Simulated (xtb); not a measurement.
# CuAsNH5 (Cu(AsH3)(NH2)): GFN2-xTB

What is the vertical singlet–triplet gap of CuAsNH5 (Cu(AsH3)(NH2)) at GFN2-xTB? 

The calculation is run with xtb 6.7.1.

14 further runs of the same task are left out: 14 set aside as unsound or not needed.

## Step 1: The molecule

The species is CuAsNH5 (8 atoms), meant as a singlet with charge 0. As SMILES, `[NH2][Cu]<-[AsH3]`. The shape comes from GFN2-xTB, which is rough for such elements, and wasn't checked as a minimum. This is one conformer, not always the lowest.

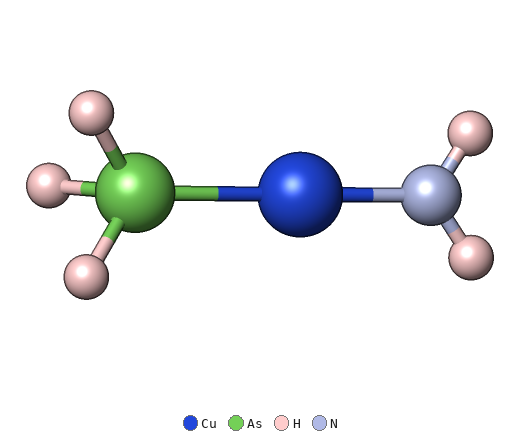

The structure, seen from a chosen angle (copper blue, arsenic green, hydrogen pink, nitrogen light blue).

## Step 2: Energy and gradient at GFN2-xTB

.CHRG

```
0
```

.UHF

```
0
```

struc.xyz

```xyz
8
Cu(AsH3)(NH2)
Cu    -0.00648000    -0.02074000    -0.62339000
As    -0.00817000    -0.03989000     1.64403000
H     -1.14589000    -0.53052000     2.45857000
H      0.12936000     1.19776000     2.45840000
H      0.99974000    -0.76410000     2.45610000
N      0.00536000    -0.02996000    -2.41134000
H      0.82883000     0.08233000    -2.98300000
H     -0.80274000     0.10511000    -2.99936000
```

Run with:

```console
$ xtb struc.xyz --grad --gfn 2 > xtb.out 2> xtb.err
```

Standard output (excerpt; [...] marks lines left out):

```text
* xtb version 6.7.1
[...]
          :  # basis functions                  29          :
[...]
          :  # electrons                        26          :
[...]
          :  Hamiltonian                  GFN2-xTB          :
[...]
          :  net charge                          0          :
          :  unpaired electrons                  0          :
[...]
   *** convergence criteria satisfied after 13 iterations ***
[...]
         ::                     SUMMARY                     ::
         :::::::::::::::::::::::::::::::::::::::::::::::::::::
         :: total energy             -11.687193882383 Eh    ::
         :: gradient norm              0.000867271216 Eh/a0 ::
         :: HOMO-LUMO gap              2.291779959818 eV    ::
         ::.................................................::
         :: SCC energy               -11.753702924552 Eh    ::
         :: -> isotropic ES            0.034103309331 Eh    ::
         :: -> anisotropic ES          0.003924537310 Eh    ::
         :: -> anisotropic XC         -0.002919227176 Eh    ::
         :: -> dispersion             -0.003582222560 Eh    ::
         :: repulsion energy           0.066509042170 Eh    ::
         :: add. restraining           0.000000000000 Eh    ::
         :: total charge              -0.000000000000 e     ::
         :::::::::::::::::::::::::::::::::::::::::::::::::::::
[...]
        13        2.0000           -0.2921177              -7.9489 (HOMO)
        14                         -0.2078964              -5.6571 (LUMO)
[...]
     #   Z          covCN         q      C6AA      α(0)
     1  29 Cu       1.743     0.060   148.435    27.742
     2  33 As       3.848     0.122   210.679    26.598
     3   1 H        0.973     0.028     2.607     2.523
     4   1 H        0.973     0.025     2.654     2.546
     5   1 H        0.973     0.028     2.612     2.526
     6   7 N        2.535    -0.465    32.277     8.437
     7   1 H        0.860     0.101     1.786     2.093
     8   1 H        0.860     0.101     1.784     2.093
[...]
     #   Z sym  total        # sym  WBO       # sym  WBO       # sym  WBO
 ---------------------------------------------------------------------------
     1  29 Cu   1.797 --     6 N    0.990     2 As   0.697
     2  33 As   3.646 --     3 H    0.954     5 H    0.953     4 H    0.951
                             1 Cu   0.697
     3   1 H    0.999 --     2 As   0.954
     4   1 H    0.999 --     2 As   0.951
     5   1 H    0.999 --     2 As   0.953
     6   7 N    3.043 --     1 Cu   0.990     8 H    0.977     7 H    0.977
     7   1 H    0.990 --     6 N    0.977
     8   1 H    0.990 --     6 N    0.977
 ---------------------------------------------------------------------------
[...]
molecular dipole:
                 x           y           z       tot (Debye)
 q only:       -0.005       0.039       1.656
   full:       -0.003       0.096       1.769       4.503
molecular quadrupole (traceless):
[...]
          | TOTAL ENERGY              -11.687193882383 Eh   |
          | GRADIENT NORM               0.000867271216 Eh/α |
          | HOMO-LUMO GAP               2.291779959818 eV   |
           -------------------------------------------------
[...]
```

Standard error:

```text
normal termination of xtb
```

It took 0.026 s on 1 thread of Intel Xeon 6975P-C (Granite Rapids), shared host.

## Step 3: The triplet

struc.tmol

```
$coord
     -0.012245425288     -0.039192919825     -1.178036368830  cu
     -0.015439062438     -0.075381175111      3.106766440669  as
     -2.165418268947     -1.002537503636      4.646023958221  h
      0.244454971482      2.263438363032      4.645702704780  h
      1.889234795833     -1.443939731827      4.641356334693  h
      0.010128932028     -0.056616194694     -4.556772193355  n
      1.566261703874      0.155581151840     -5.637053029759  h
     -1.516958749282      0.198629112959     -5.667968949158  h
$end
```

Run with:

```console
$ xtb --grad --json --uhf 2 -- struc.tmol > struc.out 2> xtb.err
```

Standard output (excerpt; [...] marks lines left out):

```text
* xtb version 6.7.1
[...]
          :  # basis functions                  29          :
[...]
          :  # electrons                        26          :
[...]
          :  Hamiltonian                  GFN2-xTB          :
[...]
          :  net charge                          0          :
          :  unpaired electrons                  2          :
[...]
   *** convergence criteria satisfied after 49 iterations ***
[...]
         ::                     SUMMARY                     ::
         :::::::::::::::::::::::::::::::::::::::::::::::::::::
         :: total energy             -11.530639559742 Eh    ::
         :: gradient norm              0.072324291087 Eh/a0 ::
         :: HOMO-LUMO gap              0.091264337751 eV    ::
         ::.................................................::
         :: SCC energy               -11.597148601910 Eh    ::
         :: -> isotropic ES            0.009820998096 Eh    ::
         :: -> anisotropic ES          0.000316103643 Eh    ::
         :: -> anisotropic XC         -0.039264549256 Eh    ::
         :: -> dispersion             -0.003481744916 Eh    ::
         :: repulsion energy           0.066509042168 Eh    ::
         :: add. restraining           0.000000000000 Eh    ::
         :: total charge               0.000000000000 e     ::
         :::::::::::::::::::::::::::::::::::::::::::::::::::::
[...]
        14        0.8539           -0.2020007              -5.4967 (HOMO)
        15        0.1461           -0.1986468              -5.4055 (LUMO)
[...]
     #   Z          covCN         q      C6AA      α(0)
     1  29 cu       1.743     0.094   147.864    27.689
     2  33 as       3.848    -0.154   218.723    27.101
     3   1 h        0.973     0.003     2.995     2.704
     4   1 h        0.973     0.023     2.678     2.557
     5   1 h        0.973     0.025     2.646     2.542
     6   7 n        2.535    -0.328    28.463     7.923
     7   1 h        0.860     0.168     1.286     1.777
     8   1 h        0.860     0.168     1.284     1.775
[...]
          | TOTAL ENERGY              -11.530639559742 Eh   |
          | GRADIENT NORM               0.072324291087 Eh/α |
          | HOMO-LUMO GAP               0.091264337751 eV   |
           -------------------------------------------------
[...]
```

Standard error:

```text
normal termination of xtb
```

It took 0.03 s on 1 thread of Intel Xeon 6975P-C (Granite Rapids), shared host.

## Step 4: Results

Level: GFN2-xTB.

| quantity | value |
| --- | --- |
| singlet: total energy | -11.68719 Eh |
| singlet: dipole moment | 4.50 D |
| singlet: HOMO energy | -7.95 eV |
| singlet: LUMO energy | -5.66 eV |
| singlet: HOMO–LUMO gap | 2.29 eV |
| singlet: dispersion energy | -9.41 kJ/mol |
| singlet: largest force on an atom | 0.022 eV/Å |
| singlet: mean polarisability (D4 model) | 74.6 bohr³ |
| triplet: total energy | -11.53064 Eh |
| triplet: dipole moment | 3.22 D |
| triplet: HOMO energy (partly filled) | -5.50 eV |
| triplet: LUMO energy | -5.41 eV |
| triplet: dispersion energy | -9.14 kJ/mol |
| triplet: largest force on an atom | 2.726 eV/Å |
| triplet: mean polarisability (D4 model) | 74.1 bohr³ |
| vertical energy of the triplet above the singlet | 4.260 eV |

What this shows: The method runs without spin polarisation, so open shells lack the exchange term that lowers high spin: such gaps come out too high and can have the wrong sign. At this shape the triplet lies 4.26 eV (98 kcal/mol) above the singlet. Mulliken charges (singlet) run from -0.46 on N6 to +0.12 on As2. Mulliken charges (triplet) run from -0.33 on N6 to +0.17 on H8.
